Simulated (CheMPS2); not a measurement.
**BH2SO (SMILES O[B]S) at DMRG/ANO-RCC-MB**

Aim: the vertical ionisation energy of BH2SO at DMRG/ANO-RCC-MB, from 2 runs. 

The results are computed with CheMPS2 1.8.12.

6 further runs of the same task are left out: 4 that didn't finish, 2 set aside as unsound or not needed.

### 1 The structure to begin with

BH2SO has 5 atoms, charge 0, and is taken as a doublet. SMILES: `O[B]S`. The coordinates come from a PBE0-D4/def2-TZVP relaxation. This is a higher conformer, about 7 kJ/mol above the lowest found by a separate search.

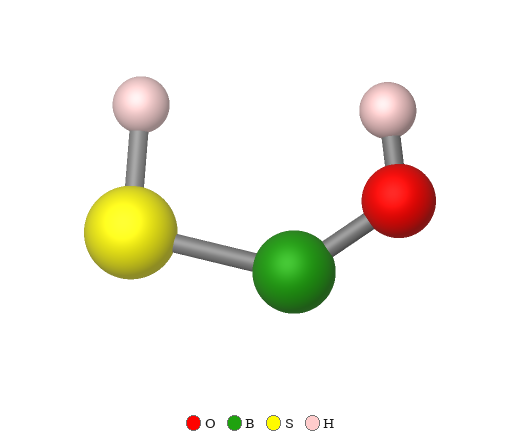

The structure, seen from a chosen angle (oxygen red, boron green, sulfur yellow, hydrogen pink).

### 2 A single-point energy at DMRG/ANO-RCC-MB

Input file prepare.py:

```python
from pyscf import ao2mo, cc, dft, gto, mcscf, mp, scf
from pyscf.tools import fcidump

mol = gto.M(atom="""
O     -1.294700    -0.054700    -0.435600
B     -0.454300     0.825600     0.109700
S      1.253800     0.694200     0.611100
H     -0.947100    -0.940000    -0.604700
H      1.492100    -0.598600     0.278200
""", basis="ano-rcc-mb", charge=0, spin=1, verbose=3)
print("nao                      = %d" % (mol.nao))
mf = scf.ROHF(mol)
mf.conv_tol = 1e-10
mf.max_cycle = 200
mf.kernel()
if not mf.converged:
    mf = mf.newton().run(mf.mo_coeff, mf.mo_occ)
print(f"SCF energy               = {mf.e_tot:.10f}")
ref = scf.UHF(mol).run(mf.make_rdm1(), conv_tol=1e-10)
pt = mp.MP2(ref, frozen=7).run()
mycc = cc.CCSD(ref, frozen=7)
mycc.max_cycle = 150
mycc.kernel()
print(f"MP2 total energy         = {pt.e_tot:.10f}")
if mycc.converged:
    print("CCSD total energy        = %.10f" % (mycc.e_tot))
    print(f"E(CCSD(T))               = {mycc.e_tot + mycc.ccsd_t():.10f}")
ks = dft.UKS(mol, xc="b3lyp").set(conv_tol=1e-9, verbose=3).run(mf.make_rdm1())
if ks.converged:
    print("E(B3LYP)                 = %.8f" % (ks.e_tot))
ks = dft.UKS(mol, xc="blyp").set(conv_tol=1e-9, verbose=3).run(mf.make_rdm1())
if ks.converged:
    print("E(BLYP)                  = %.8f" % (ks.e_tot))
ks = dft.UKS(mol, xc="m062x").set(conv_tol=1e-9, verbose=3).run(mf.make_rdm1())
if ks.converged:
    print(f"E(M06-2X)                = {ks.e_tot:.8f}")
ks = dft.UKS(mol, xc="tpssh").set(conv_tol=1e-9, verbose=3).run(mf.make_rdm1())
if ks.converged:
    print("E(TPSSh)                 = %.8f" % (ks.e_tot))
cas = mcscf.CASCI(mf, 14, 17)
h1, ecore = cas.get_h1eff()
fcidump.from_integrals("FCIDUMP", h1, cas.get_h2eff(), 14, 17, nuc=ecore, ms=1)
```

Input file chemps2.input:

```
FCIDUMP = FCIDUMP
GROUP = 0
MULTIPLICITY = 2
NELECTRONS = 17
IRREP = 0
EXCITATION = 0
SWEEP_STATES = 50, 75, 100, 100
SWEEP_ENERGY_CONV = 1e-05, 1e-05, 1e-05, 1e-07
SWEEP_MAX_SWEEPS = 2, 3, 3, 6
SWEEP_NOISE_PREFAC = 0.05, 0.05, 0.005, 0.0
SWEEP_DVDSON_RTOL = 3e-05, 3e-05, 3e-05, 3e-06
NOCC = 0
NACT = 14
NVIR = 0
MOLCAS_FIEDLER = TRUE
PRINT_CORR = FALSE
TMP_FOLDER = .
```

Run with:

```
$ python prepare.py && chemps2 --file=chemps2.input
```

What it wrote:

```text
$ python prepare.py
nao                      = 21
converged SCF energy = -497.79623771265
SCF energy               = -497.7962377127
converged SCF energy = -497.797106050429  <S^2> = 0.75505033  2S+1 = 2.005044
E(UMP2) = -497.884895467365  E_corr = -0.0877894169350738
E(SCS-UMP2) = -497.887955136998  E_corr = -0.0908490865686357
E(UCCSD) = -497.9056138841422  E_corr = -0.1085078337127158
MP2 total energy         = -497.8848954674
CCSD total energy        = -497.9056138841
UCCSD(T) correction = -0.00357677769416271
E(CCSD(T))               = -497.9091906618
converged SCF energy = -499.054359872124  <S^2> = 0.75208876  2S+1 = 2.0020877
E(B3LYP)                 = -499.05435987
converged SCF energy = -499.012997377507  <S^2> = 0.75199644  2S+1 = 2.0019954
E(BLYP)                  = -499.01299738
converged SCF energy = -498.990040516168  <S^2> = 0.75422787  2S+1 = 2.0042234
E(M06-2X)                = -498.99004052
converged SCF energy = -499.05426747228  <S^2> = 0.75319418  2S+1 = 2.0031916
E(TPSSh)                 = -499.05426747

$ chemps2 --file=chemps2.input

Running chemps2 version 1.8.12 () with the following options:

   FCIDUMP            = FCIDUMP
   GROUP              = c1
   MULTIPLICITY       = 2
   NELECTRONS         = 17
   IRREP              = A
   EXCITATION         = 0
   SWEEP_STATES       = [ 50 ; 75 ; 100 ; 100 ]
   SWEEP_ENERGY_CONV  = [ 1e-05 ; 1e-05 ; 1e-05 ; 1e-07 ]
   SWEEP_MAX_SWEEPS   = [ 2 ; 3 ; 3 ; 6 ]
   SWEEP_NOISE_PREFAC = [ 0.05 ; 0.05 ; 0.005 ; 0 ]
   SWEEP_DVDSON_RTOL  = [ 3e-05 ; 3e-05 ; 3e-05 ; 3e-06 ]
   NOCC               = [ 0 ]
   NACT               = [ 14 ]
   NVIR               = [ 0 ]
   MOLCAS_2RDM        =
   MOLCAS_3RDM        =
   MOLCAS_F4RDM       =
   MOLCAS_FOCK        =
   MOLCAS_FIEDLER     = TRUE
   MOLCAS_MPS         = FALSE
   MOLCAS_STATE_AVG   = FALSE
   PRINT_CORR         = FALSE
   TMP_FOLDER         = .

CheMPS2::Hamiltonian : Reading FCIDUMP file FCIDUMP
CheMPS2::Hamiltonian : Finished reading FCIDUMP file FCIDUMP
   EdmistonRuedenberg::FiedlerGlobal : Cost function at start = 200.052456054772
   EdmistonRuedenberg::FiedlerGlobal : Cost function at end   = 93.2094947674939
   EdmistonRuedenberg::FiedlerGlobal : Reordering = [ 12, 8, 2, 13, 0, 5, 9, 3, 11, 4, 10, 6, 1, 7 ].

   CheMPS2: a spin-adapted implementation of DMRG for ab initio quantum chemistry

   Stats: nIt(DAVIDSON) = 16
Energy at sites (12, 13) is -493.210790691937
   Stats: nIt(DAVIDSON) = 20
Energy at sites (11, 12) is -493.66048950002
   Stats: nIt(DAVIDSON) = 22
Energy at sites (10, 11) is -494.00179525134
   Stats: nIt(DAVIDSON) = 36
Energy at sites (9, 10) is -494.341739544288
   Stats: nIt(DAVIDSON) = 27
Energy at sites (8, 9) is -494.686887076635
   Stats: nIt(DAVIDSON) = 17
Energy at sites (7, 8) is -495.148440303353
   Stats: nIt(DAVIDSON) = 16
Energy at sites (6, 7) is -495.630158442549
   Stats: nIt(DAVIDSON) = 19
Energy at sites (5, 6) is -496.316695324124
   Stats: nIt(DAVIDSON) = 28
Energy at sites (4, 5) is -497.038785988186
   Stats: nIt(DAVIDSON) = 16
Energy at sites (3, 4) is -497.827551010995
   Stats: nIt(DAVIDSON) = 4
Energy at sites (2, 3) is -497.827487566366
   Stats: nIt(DAVIDSON) = 1
Energy at sites (1, 2) is -497.827487566366
******************************************************************
***  Information on left sweep 0 of instruction 0:
***     Elapsed wall time        = 6.197789 seconds
***     Minimum energy           = -497.827551010995
***     Maximum discarded weight = 0
******************************************************************
   Stats: nIt(DAVIDSON) = 1
Energy at sites (0, 1) is -497.827487566366
   Stats: nIt(DAVIDSON) = 1
Energy at sites (1, 2) is -497.827487566366
   Stats: nIt(DAVIDSON) = 1
Energy at sites (2, 3) is -497.827487566366
   Stats: nIt(DAVIDSON) = 6
Energy at sites (3, 4) is -497.827551011358
   Stats: nIt(DAVIDSON) = 8
Energy at sites (4, 5) is -497.827981927848
   Stats: nIt(DAVIDSON) = 8
Energy at sites (5, 6) is -497.829187592347
   Stats: nIt(DAVIDSON) = 8
Energy at sites (6, 7) is -497.831916232376
   Stats: nIt(DAVIDSON) = 11
Energy at sites (7, 8) is -497.868825584089
   Stats: nIt(DAVIDSON) = 10
Energy at sites (8, 9) is -497.882928261461
   Stats: nIt(DAVIDSON) = 9
Energy at sites (9, 10) is -497.899302509825
   Stats: nIt(DAVIDSON) = 5
Energy at sites (10, 11) is -497.8991828601
   Stats: nIt(DAVIDSON) = 2
Energy at sites (11, 12) is -497.899182712567
******************************************************************
***  Information on right sweep 0 of instruction 0:
***     Elapsed wall time        = 1.281658 seconds
***     Minimum energy           = -497.899302509825
***     Maximum discarded weight = 4.97822709812662e-05
***     Energy difference with respect to previous leftright sweep = 497.899182712567
******************************************************************
[... 12 site updates ...]
******************************************************************
***  Information on left sweep 1 of instruction 0:
***     Elapsed wall time        = 1.042482 seconds
***     Minimum energy           = -497.906174373428
***     Maximum discarded weight = 0.000138400988164124
******************************************************************
[... 12 site updates ...]
******************************************************************
***  Information on right sweep 1 of instruction 0:
***     Elapsed wall time        = 0.829932 seconds
***     Minimum energy           = -497.906583604246
***     Maximum discarded weight = 0.000164051597391613
***     Energy difference with respect to previous leftright sweep = 0.0071519299534657
******************************************************************
***  Information on completed instruction 0:
***     The reduced virtual dimension DSU(2)               = 50
***     The total number of reduced MPS variables          = 8530
***     Minimum energy encountered during all instructions = -497.906583604246
***     Minimum energy encountered during the last sweep   = -497.906583604246
***     Maximum discarded weight during the last sweep     = 0.000164051597391613
******************************************************************
[... 12 site updates ...]
******************************************************************
***  Information on left sweep 0 of instruction 1:
***     Elapsed wall time        = 1.002186 seconds
***     Minimum energy           = -497.907818574252
***     Maximum discarded weight = 5.30963437884849e-05
******************************************************************
[... 12 site updates ...]
******************************************************************
***  Information on right sweep 0 of instruction 1:
***     Elapsed wall time        = 1.139945 seconds
***     Minimum energy           = -497.908100339508
***     Maximum discarded weight = 6.97663338086113e-05
***     Energy difference with respect to previous leftright sweep = 0.00161325636105403
******************************************************************
[... 12 site updates ...]
******************************************************************
***  Information on left sweep 1 of instruction 1:
***     Elapsed wall time        = 1.090271 seconds
***     Minimum energy           = -497.908176071177
***     Maximum discarded weight = 7.44342397189194e-05
******************************************************************
[... 12 site updates ...]
******************************************************************
***  Information on right sweep 1 of instruction 1:
***     Elapsed wall time        = 1.094243 seconds
***     Minimum energy           = -497.908214328634
***     Maximum discarded weight = 8.14069039749852e-05
***     Energy difference with respect to previous leftright sweep = 4.95474379249572e-05
******************************************************************
[... 12 site updates ...]
******************************************************************
***  Information on left sweep 2 of instruction 1:
***     Elapsed wall time        = 1.119603 seconds
***     Minimum energy           = -497.90825073488
***     Maximum discarded weight = 8.70027399961366e-05
******************************************************************
[... 12 site updates ...]
******************************************************************
***  Information on right sweep 2 of instruction 1:
***     Elapsed wall time        = 1.101759 seconds
***     Minimum energy           = -497.908264927334
***     Maximum discarded weight = 8.87130412154436e-05
***     Energy difference with respect to previous leftright sweep = 3.236087991354e-05
******************************************************************
***  Information on completed instruction 1:
***     The reduced virtual dimension DSU(2)               = 75
***     The total number of reduced MPS variables          = 17190
***     Minimum energy encountered during all instructions = -497.908264927334
***     Minimum energy encountered during the last sweep   = -497.908264927334
***     Maximum discarded weight during the last sweep     = 8.87130412154436e-05
******************************************************************
[... 12 site updates ...]
******************************************************************
***  Information on left sweep 0 of instruction 2:
***     Elapsed wall time        = 1.342826 seconds
***     Minimum energy           = -497.908617188195
***     Maximum discarded weight = 3.1210145698001e-05
******************************************************************
[... 12 site updates ...]
******************************************************************
***  Information on right sweep 0 of instruction 2:
***     Elapsed wall time        = 1.546339 seconds
***     Minimum energy           = -497.908747966784
***     Maximum discarded weight = 4.16676996155315e-05
***     Energy difference with respect to previous leftright sweep = 0.000636024757113773
******************************************************************
[... 12 site updates ...]
******************************************************************
***  Information on left sweep 1 of instruction 2:
***     Elapsed wall time        = 1.571271 seconds
***     Minimum energy           = -497.908803692669
***     Maximum discarded weight = 4.3826930195988e-05
******************************************************************
[... 12 site updates ...]
******************************************************************
***  Information on right sweep 1 of instruction 2:
***     Elapsed wall time        = 1.537383 seconds
***     Minimum energy           = -497.908811609832
***     Maximum discarded weight = 4.50184579785464e-05
***     Energy difference with respect to previous leftright sweep = 8.00244123411176e-06
******************************************************************
***  Information on completed instruction 2:
***     The reduced virtual dimension DSU(2)               = 100
***     The total number of reduced MPS variables          = 27949
***     Minimum energy encountered during all instructions = -497.908811609832
***     Minimum energy encountered during the last sweep   = -497.908811609832
***     Maximum discarded weight during the last sweep     = 4.50184579785464e-05
******************************************************************
[... 12 site updates ...]
******************************************************************
***  Information on left sweep 0 of instruction 3:
***     Elapsed wall time        = 2.189048 seconds
***     Minimum energy           = -497.908811739621
***     Maximum discarded weight = 4.55363441849499e-05
******************************************************************
[... 12 site updates ...]
******************************************************************
***  Information on right sweep 0 of instruction 3:
***     Elapsed wall time        = 2.127718 seconds
***     Minimum energy           = -497.908812657384
***     Maximum discarded weight = 4.57114294842609e-05
***     Energy difference with respect to previous leftright sweep = 2.4732530619076e-06
******************************************************************
[... 12 site updates ...]
******************************************************************
***  Information on left sweep 1 of instruction 3:
***     Elapsed wall time        = 2.142632 seconds
***     Minimum energy           = -497.908816286831
***     Maximum discarded weight = 4.67881262773555e-05
******************************************************************
[... 12 site updates ...]
******************************************************************
***  Information on right sweep 1 of instruction 3:
***     Elapsed wall time        = 2.105464 seconds
***     Minimum energy           = -497.908817856351
***     Maximum discarded weight = 4.71950408370742e-05
***     Energy difference with respect to previous leftright sweep = 2.37331079233627e-06
******************************************************************
[... 12 site updates ...]
******************************************************************
***  Information on left sweep 2 of instruction 3:
***     Elapsed wall time        = 2.106704 seconds
***     Minimum energy           = -497.90882106317
***     Maximum discarded weight = 4.78199051385666e-05
******************************************************************
[... 12 site updates ...]
******************************************************************
***  Information on right sweep 2 of instruction 3:
***     Elapsed wall time        = 2.094123 seconds
***     Minimum energy           = -497.908821677285
***     Maximum discarded weight = 4.80027002698059e-05
***     Energy difference with respect to previous leftright sweep = 5.58246483706171e-07
******************************************************************
[... 12 site updates ...]
******************************************************************
***  Information on left sweep 3 of instruction 3:
***     Elapsed wall time        = 2.117409 seconds
***     Minimum energy           = -497.908822223985
***     Maximum discarded weight = 4.81651492186644e-05
******************************************************************
[... 12 site updates ...]
******************************************************************
***  Information on right sweep 3 of instruction 3:
***     Elapsed wall time        = 2.108672 seconds
***     Minimum energy           = -497.908822988554
***     Maximum discarded weight = 4.83052595469147e-05
***     Energy difference with respect to previous leftright sweep = 5.64878291697823e-07
******************************************************************
[... 12 site updates ...]
******************************************************************
***  Information on left sweep 4 of instruction 3:
***     Elapsed wall time        = 2.125401 seconds
***     Minimum energy           = -497.908823301339
***     Maximum discarded weight = 4.84091001160032e-05
******************************************************************
[... 12 site updates ...]
******************************************************************
***  Information on right sweep 4 of instruction 3:
***     Elapsed wall time        = 2.102314 seconds
***     Minimum energy           = -497.908823405279
***     Maximum discarded weight = 4.84425438145975e-05
***     Energy difference with respect to previous leftright sweep = 7.59262093197322e-08
******************************************************************
***  Information on completed instruction 3:
***     The reduced virtual dimension DSU(2)               = 100
***     The total number of reduced MPS variables          = 27987
***     Minimum energy encountered during all instructions = -497.908823405279
***     Minimum energy encountered during the last sweep   = -497.908823405279
***     Maximum discarded weight during the last sweep     = 4.84425438145975e-05
******************************************************************
```

Run time: 54 s. Hardware: 1 thread of Intel Xeon 6975P-C (Granite Rapids), shared host; peak memory 0.22 GiB.

(Part 1 of 2 ends here.)
